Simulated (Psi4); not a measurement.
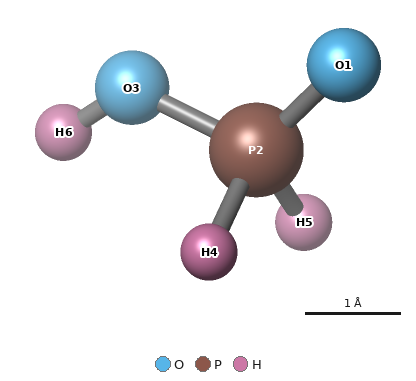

Fig. 1: The structure as given in the input (ball-and-stick view, seen at a tilt; atoms are numbered from 1 in the order of the input). Bond lengths as drawn: H–O 0.97 Å, H–P 1.45 Å and O–P 1.42 to 1.57 Å.

**PH₃O₂: single-point calculation**

- system: PH₃O₂
- method: MP2-F12/cc-pVDZ-F12, RHF (Psi4 1.11)

The geometry was optimised with HF-3c/MINIX.

### Output
```
Psi4 1.11 release

    SCF Algorithm Type (re)set to DF.

   => Loading Basis Set <=

    Name: CC-PVDZ-F12
    Role: ORBITAL
    Keyword: BASIS

         ---------------------------------------------------------
                                   SCF
                              RHF Reference
                        1 Threads,   1525 MiB Core
         ---------------------------------------------------------

  ==> Geometry <==

    Molecular point group: c1
    Full point group: C1

    Geometry (in Angstrom), charge = 0, multiplicity = 1:

       Center              X                  Y                   Z               Mass
    ------------   -----------------  -----------------  -----------------  -----------------
         O           -0.000001790776     0.346363253035    -1.285140296011    15.994914619570
         P           -0.000001790776     0.346363253035     0.135973703989    30.973761998420
         O           -0.000001790776    -1.067688795468     0.812549239353    15.994914619570
         H           -1.110588162287     1.020097444568     0.776976470674     1.007825032230
         H            1.110765134355     1.019897247703     0.776869482037     1.007825032230
         H           -0.000065093836    -1.236911345724     1.767600080831     1.007825032230

  Running in c1 symmetry.

  Rotational constants: A =      1.06661  B =      0.28772  C =      0.24283 [cm^-1]
  Rotational constants: A =  31976.08647  B =   8625.54520  C =   7279.72178 [MHz]
  Nuclear repulsion =  126.311353549933074

  Charge       = 0
  Multiplicity = 1
  Electrons    = 34
  Nalpha       = 17
  Nbeta        = 17

  ==> Algorithm <==

  SCF Algorithm Type is DF.
  DIIS enabled.
  MOM disabled.
  Fractional occupation disabled.
  Guess Type is SAD.
  Energy threshold   = 1.00e-08
  Density threshold  = 1.00e-08
  Integral threshold = 1.00e-12

  ==> Primary Basis <==

  Basis Set: CC-PVDZ-F12
    Blend: CC-PVDZ-F12
    Number of shells: 54
    Number of basis functions: 126
    Number of Cartesian functions: 133
    Spherical Harmonics?: true
    Max angular momentum: 2

   => Loading Basis Set <=

    Name: (CC-PVDZ-F12 AUX)
    Role: RIFIT
    Keyword: DF_BASIS_F12

  ==> Integral Setup <==

  DFHelper Memory: AOs need 0.079 GiB; user supplied 1.118 GiB.
  SCF_SUBTYPE=INCORE selected. In-core MEM_DF algorithm will be used.
  Using in-core AOs.

  ==> MemDFJK: Density-Fitted J/K Matrices <==

    J tasked:                   Yes
    K tasked:                   Yes
    wK tasked:                   No
    Memory [MiB]:              1144
    Algorithm:                 Core
    Schwarz Cutoff:           1E-12
    Mask sparsity (%):       0.7055
    Fitting Condition:        1E-10

   => Auxiliary Basis Set <=

  Basis Set: (CC-PVDZ-F12 AUX)
    Blend: DEF2-QZVPP-RI
    Number of shells: 155
    Number of basis functions: 617
    Number of Cartesian functions: 817
    Spherical Harmonics?: true
    Max angular momentum: 5

  Minimum eigenvalue in the overlap matrix is 8.8161320884E-04.
  Reciprocal condition number of the overlap matrix is 1.1384605146E-04.
    Using symmetric orthogonalization.

  ==> Pre-Iterations <==

  SCF Guess: Superposition of Atomic Densities via on-the-fly atomic UHF (no occupation information).

   -------------------------
    Irrep   Nso     Nmo
   -------------------------
     A        126     126
   -------------------------
    Total     126     126
   -------------------------

  ==> Iterations <==

                           Total Energy        Delta E     RMS |[F,P]|

   @DF-RHF iter SAD:  -491.92004834613346   -4.91920e+02   0.00000e+00
   @DF-RHF iter   1:  -492.14849023148770   -2.28442e-01   5.25219e-03 ADIIS/DIIS
   @DF-RHF iter   2:  -492.24264417889174   -9.41539e-02   3.93044e-03 ADIIS/DIIS
   @DF-RHF iter   3:  -492.32476858821792   -8.21244e-02   3.93146e-04 ADIIS/DIIS
   @DF-RHF iter   4:  -492.32613061195201   -1.36202e-03   1.51107e-04 ADIIS/DIIS
   @DF-RHF iter   5:  -492.32630124632408   -1.70634e-04   4.15956e-05 DIIS
   @DF-RHF iter   6:  -492.32631657317921   -1.53269e-05   8.29747e-06 DIIS
   @DF-RHF iter   7:  -492.32631803780828   -1.46463e-06   2.28973e-06 DIIS
   @DF-RHF iter   8:  -492.32631814903584   -1.11228e-07   6.97259e-07 DIIS
   @DF-RHF iter   9:  -492.32631815977527   -1.07394e-08   1.70432e-07 DIIS
   @DF-RHF iter  10:  -492.32631816041993   -6.44661e-10   4.26473e-08 DIIS
   @DF-RHF iter  11:  -492.32631816046728   -4.73506e-11   1.11998e-08 DIIS
   @DF-RHF iter  12:  -492.32631816047126   -3.97904e-12   2.54442e-09 DIIS
  Energy and wave function converged.

  ==> Post-Iterations <==

    Orbital Energies [Eh]
    ---------------------

    Doubly Occupied:

       1A    -80.053923     2A    -20.614149     3A    -20.517140
       4A     -7.581688     5A     -5.479452     6A     -5.478216
       7A     -5.477923     8A     -1.428542     9A     -1.328941
      10A     -0.865718    11A     -0.745734    12A     -0.654602
      13A     -0.614634    14A     -0.561607    15A     -0.537682
      16A     -0.486455    17A     -0.448204

    Virtual:

      18A      0.042143    19A      0.060327    20A      0.069608
      21A      0.081053    22A      0.144929    23A      0.166616
      24A      0.186203    25A      0.187232    26A      0.223362
      27A      0.223984    28A      0.241502    29A      0.245273
      30A      0.247172    31A      0.260904    32A      0.290107
      33A      0.335423    34A      0.372930    35A      0.396207
      36A      0.483564    37A      0.510459    38A      0.524538
      39A      0.553911    40A      0.560821    41A      0.593920
      42A      0.629329    43A      0.677383    44A      0.715486
      45A      0.784194    46A      0.786297    47A      0.801702
      48A      0.829914    49A      0.889375    50A      0.898078
      51A      0.932429    52A      0.975249    53A      0.975965
      54A      1.012574    55A      1.035674    56A      1.065348
      57A      1.098107    58A      1.125986    59A      1.146775
      60A      1.190165    61A      1.316486    62A      1.382613
      63A      1.444274    64A      1.482782    65A      1.493661
      66A      1.530414    67A      1.570524    68A      1.668002
      69A      1.716876    70A      1.730604    71A      1.750398
      72A      1.768140    73A      1.824981    74A      1.878389
      75A      1.889706    76A      1.895887    77A      1.957011
      78A      1.974578    79A      2.211740    80A      2.505920
      81A      2.660561    82A      3.010575    83A      3.016710
      84A      3.057155    85A      3.096091    86A      3.105289
      87A      3.120189    88A      3.190673    89A      3.210143
      90A      3.272893    91A      3.372027    92A      3.413923
      93A      3.657767    94A      3.969864    95A      4.020617
      96A      4.045364    97A      4.078079    98A      4.324926
      99A      4.544314   100A      4.714559   101A      4.717637
     102A      4.801291   103A      4.807223   104A      4.818469
     105A      4.853840   106A      4.944763   107A      4.952090
     108A      5.015989   109A      5.177060   110A      5.403638
     111A      6.948826   112A      6.986675   113A      7.100143
     114A      7.225881   115A      7.287371   116A     10.123390
     117A     10.518184   118A     16.662018   119A     16.748949
     120A     16.767609   121A     16.790668   122A     17.078261
     123A     17.160384   124A     18.909632   125A     18.957988
     126A     19.076324

    Final Occupation by Irrep:
              A
    DOCC [    17 ]
    NA   [    17 ]
    NB   [    17 ]

  @DF-RHF Final Energy:  -492.32631816047126

   => Energetics <=

    Nuclear Repulsion Energy =            126.3113535499330737
    One-Electron Energy =                -931.5261222877942373
    Two-Electron Energy =                 312.8884505773899036
    Total Energy =                       -492.3263181604712599

Computation Completed

Properties will be evaluated at   0.000000,   0.000000,   0.000000 [a0]

Properties computed using the SCF density matrix

 Multipole Moments:

 ------------------------------------------------------------------------------------
     Multipole            Electronic (a.u.)      Nuclear  (a.u.)        Total (a.u.)
 ------------------------------------------------------------------------------------

 L = 1.  Multiply by 2.5417464519 to convert [e a0] to [Debye]
 Dipole X            :         -0.0002194            0.0001065           -0.0001129
 Dipole Y            :         -0.3516161            0.4307211            0.0791050
 Dipole Z            :         -0.9569620            2.9863779            2.0294159
 Magnitude           :                                                    2.0309570

 ------------------------------------------------------------------------------------

	total time  =          3 seconds =       0.05 minutes

  //>>>>>>>>>>>>>>>>>>>>>>>>>>>>>>>>>>>//
  //               DFMP2               //
  //<<<<<<<<<<<<<<<<<<<<<<<<<<<<<<<<<<<//

   => Loading Basis Set <=

    Name: (CC-PVDZ-F12 AUX)
    Role: RIFIT
    Keyword: DF_BASIS_F12

	 --------------------------------------------------------
	                          DF-MP2
	      2nd-Order Density-Fitted Moller-Plesset Theory
	              RMP2 Wavefunction,   1 Threads

	 --------------------------------------------------------

   => Auxiliary Basis Set <=

  Basis Set: (CC-PVDZ-F12 AUX)
    Blend: DEF2-QZVPP-RI
    Number of shells: 155
    Number of basis functions: 617
    Number of Cartesian functions: 817
    Spherical Harmonics?: true
    Max angular momentum: 5

	 --------------------------------------------------------
	                 NBF =   126, NAUX =   617
	 --------------------------------------------------------
	   CLASS    FOCC     OCC    AOCC    AVIR     VIR    FVIR
	   PAIRS       7      17      10     109     109       0
	 --------------------------------------------------------

	-----------------------------------------------------------
	 ==================> DF-MP2 Energies <====================
	-----------------------------------------------------------
	 Reference Energy          =    -492.3263181604712599 [Eh]
	 Singles Energy            =      -0.0000000000000000 [Eh]
	 Same-Spin Energy          =      -0.1484292798826599 [Eh]
	 Opposite-Spin Energy      =      -0.4320707278189209 [Eh]
	 Correlation Energy        =      -0.5805000077015808 [Eh]
	 Total Energy              =    -492.9068181681728333 [Eh]
	-----------------------------------------------------------
	 ================> DF-SCS-MP2 Energies <==================
	-----------------------------------------------------------
	 SCS Same-Spin Scale       =       0.3333333333333333 [-]
	 SCS Opposite-Spin Scale   =       1.2000000000000000 [-]
	 SCS Same-Spin Energy      =      -0.0494764266275533 [Eh]
	 SCS Opposite-Spin Energy  =      -0.5184848733827051 [Eh]
	 SCS Correlation Energy    =      -0.5679613000102584 [Eh]
	 SCS Total Energy          =    -492.8942794604815276 [Eh]
	-----------------------------------------------------------

	total time  =          1 seconds =       0.02 minutes

  //>>>>>>>>>>>>>>>>>>>>>>>>>>>>>>>>>>>//
  //              MP2-F12              //
  //<<<<<<<<<<<<<<<<<<<<<<<<<<<<<<<<<<<//

 -----------------------------------------------------------
                      DF-MP2-F12/3C(FIX)
             Density-Fitted Explicitly Correlated
               2nd Order Moeller-Plesset Theory
                RMP2 Wavefunction,  1 Threads

 -----------------------------------------------------------

 Using DF INCORE algorithm

 ===> Forming the OBS and CABS <===

  Orbital Basis Set (OBS)
  Basis Set: CC-PVDZ-F12
    Blend: CC-PVDZ-F12
    Number of shells: 54
    Number of basis functions: 126
    Number of Cartesian functions: 133
    Spherical Harmonics?: true
    Max angular momentum: 2

  Complementary Auxiliary Basis Set (CABS)
    Orthogonalizing basis for space RIBS.
    0 linear dependencies will be 'removed'.
    Projecting out 'ALL' from 'RIBS' to obtain space 'CABS'
    0 linear dependencies will be 'removed'.
        Orbital space before projecting out:    (n = 1): 390
        Orbital space after projecting out:     (n = 1): 264

  Basis Set: CABS
    Blend: CC-PVDZ-F12 + CC-PVDZ-F12-OPTRI
    Number of shells: 126
    Number of basis functions: 390
    Number of Cartesian functions: 460
    Spherical Harmonics?: true
    Max angular momentum: 4

  Auxiliary Basis Set
  Basis Set: (CC-PVDZ-F12 AUX)
    Blend: DEF2-QZVPP-RI
    Number of shells: 155
    Number of basis functions: 617
    Number of Cartesian functions: 817
    Spherical Harmonics?: true
    Max angular momentum: 5

  Frozen Core Orbitals:   7

  ----------------------------------------
      NOCC   NOBS   NCABS    NRI   NAUX
  ----------------------------------------
        17    126     264    390    617
  ----------------------------------------

 ===> Forming the Integrals <===
 No screening will be used to compute integrals
   Fock Matrix
   One-Electron Integrals
     Forming J
     Forming K

 ===> Forming the F12 Intermediate Tensors <===
   [J_AB]^(-1)
   V Intermediate
   X Intermediate
   C Intermediate
   B Intermediate

 ===> Computing F12/3C(FIX) Energy Correction <===

  i   j  |     E_F12(Singlet)     E_F12(Triplet)            E_F12
 ----------------------------------------------------------------------
  8   8  |    -0.002344359717     0.000000000000      -0.002344359717
  8   9  |    -0.000912902664    -0.000030451987      -0.000943354651
  8  10  |    -0.004040604438    -0.000504435332      -0.004545039769
  8  11  |    -0.002935514651    -0.000484557949      -0.003420072600
  8  12  |    -0.002850611544    -0.000681239060      -0.003531850604
  8  13  |    -0.003465500450    -0.000651092489      -0.004116592939
  8  14  |    -0.002157288556    -0.000455095758      -0.002612384314
  8  15  |    -0.003348950801    -0.000784842600      -0.004133793401
  8  16  |    -0.000832314123    -0.000201210545      -0.001033524668
  8  17  |    -0.000551272838    -0.000201840734      -0.000753113571
  9   9  |    -0.003194127403     0.000000000000      -0.003194127403
  9  10  |    -0.000665129959    -0.000187391853      -0.000852521812
  9  11  |    -0.000744605431    -0.000225556452      -0.000970161883
  9  12  |    -0.001155699768    -0.000334398080      -0.001490097849
  9  13  |    -0.002939966966    -0.000482789103      -0.003422756069
  9  14  |    -0.003470391499    -0.000538766051      -0.004009157550
  9  15  |    -0.002344252297    -0.000571075923      -0.002915328220
  9  16  |    -0.005692364043    -0.001331620149      -0.007023984193
  9  17  |    -0.003524225599    -0.000866060090      -0.004390285688
 10  10  |    -0.002183898419     0.000000000000      -0.002183898419
 10  11  |    -0.002908439768    -0.000408471427      -0.003316911195
 10  12  |    -0.002091735988    -0.000779763372      -0.002871499360
 10  13  |    -0.001981921096    -0.000752969209      -0.002734890305
 10  14  |    -0.001539336872    -0.000601310992      -0.002140647864
 10  15  |    -0.001570291915    -0.000949969124      -0.002520261039
 10  16  |    -0.000945946770    -0.000338563269      -0.001284510039
 10  17  |    -0.001283958670    -0.000385443391      -0.001669402061
 11  11  |    -0.001914032091     0.000000000000      -0.001914032091
 11  12  |    -0.002035692803    -0.000748132831      -0.002783825634
 11  13  |    -0.001468706031    -0.000676887705      -0.002145593737
 11  14  |    -0.001852569004    -0.000436269520      -0.002288838524
 11  15  |    -0.001660690966    -0.000780686908      -0.002441377874
 11  16  |    -0.001100795952    -0.000291500850      -0.001392296802
 11  17  |    -0.001602764678    -0.000417887010      -0.002020651689
 12  12  |    -0.001871570115     0.000000000000      -0.001871570115
 12  13  |    -0.001284732021    -0.000871761358      -0.002156493379
 12  14  |    -0.001277971354    -0.000700361723      -0.001978333077
 12  15  |    -0.003413205167    -0.000176084417      -0.003589289584
 12  16  |    -0.000771427538    -0.000565470396      -0.001336897934
 12  17  |    -0.002175525815    -0.000259847413      -0.002435373228
 13  13  |    -0.002525558447     0.000000000000      -0.002525558447
 13  14  |    -0.003869484993    -0.000183857982      -0.004053342975
 13  15  |    -0.001730451851    -0.001119258704      -0.002849710555
 13  16  |    -0.001939707411    -0.001061913144      -0.003001620554
 13  17  |    -0.001229604434    -0.000827178523      -0.002056782956
 14  14  |    -0.002025088039     0.000000000000      -0.002025088039
 14  15  |    -0.001536328752    -0.000945749237      -0.002482077989
 14  16  |    -0.002018728551    -0.001183042452      -0.003201771003
 14  17  |    -0.001775147727    -0.000868357793      -0.002643505520
 15  15  |    -0.002191771334     0.000000000000      -0.002191771334
 15  16  |    -0.001249402833    -0.000957145008      -0.002206547841
 15  17  |    -0.002550815398    -0.000201976333      -0.002752791730
 16  16  |    -0.004162721507     0.000000000000      -0.004162721507
 16  17  |    -0.002118295042    -0.001452971866      -0.003571266908
 17  17  |    -0.002350867829     0.000000000000      -0.002350867829

 ===> DF-MP2-F12/3C(FIX) Energies <===

     RHF Reference Energy:              -492.326318160471
     CABS Singles Correction:            -0.017876528054
     CABS-corrected Reference Energy:   -492.344194688525
     MP2 Correlation Energy:             -0.580500007702
     F12/3C(FIX) Correction Energy:      -0.144854526038
     MP2-F12/3C(FIX) Correlation Energy: -0.725354533739
  Total DF-MP2-F12/3C(FIX) Energy:      -493.069549222264

	total time  =         66 seconds =       1.10 minutes

    Psi4 run time: 0:01:10.32
```

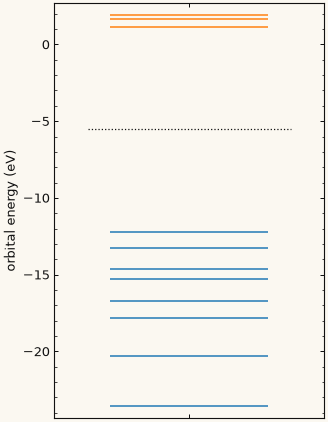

Fig. 2: Orbital energies near the frontier (SCF reference); the dotted line parts filled from empty levels, and levels within 0.02 eV of each other stand side by side. Highest filled −12.20 eV, lowest empty 1.15 eV, 13.35 eV apart.

This output came from the following input.

### Input (job.inp)
```
memory 1600 MB

molecule {
  0 1
  O
  P 1 1.421114
  O 2 1.567577 1 115.56952
  H 2 1.448518 1 116.26498 3 -121.24298
  H 2 1.448516 1 116.2603 4 -117.52572
  H 3 0.969927 2 125.6173 1 -179.9954
  symmetry c1
}

set {
  basis cc-pVDZ-F12
  reference rhf
  freeze_core true
}

energy('mp2-f12')
```

Command:
```bash
psi4 job.inp job.out -n 1
```

### Summary

```json
{"quantity": "outcome", "value": "converged"}
{"quantity": "total energy", "value": "−493.069549 hartree"}
{"quantity": "SCF energy", "value": "−492.326318 hartree"}
{"quantity": "MP2 energy", "value": "−492.906818 hartree"}
{"quantity": "correlation energy", "value": "−0.725355 hartree"}
{"quantity": "basis functions", "value": "126"}
{"quantity": "HOMO of the SCF reference", "value": "−12.20 eV"}
{"quantity": "LUMO of the SCF reference", "value": "1.15 eV"}
{"quantity": "hardware", "value": "1 thread of Intel Xeon @ 2.50GHz (Skylake/Cascade Lake), 192 GiB of memory available, shared host"}
{"quantity": "wall time", "value": "72 s"}
{"quantity": "peak memory", "value": "3.2 GiB"}
```
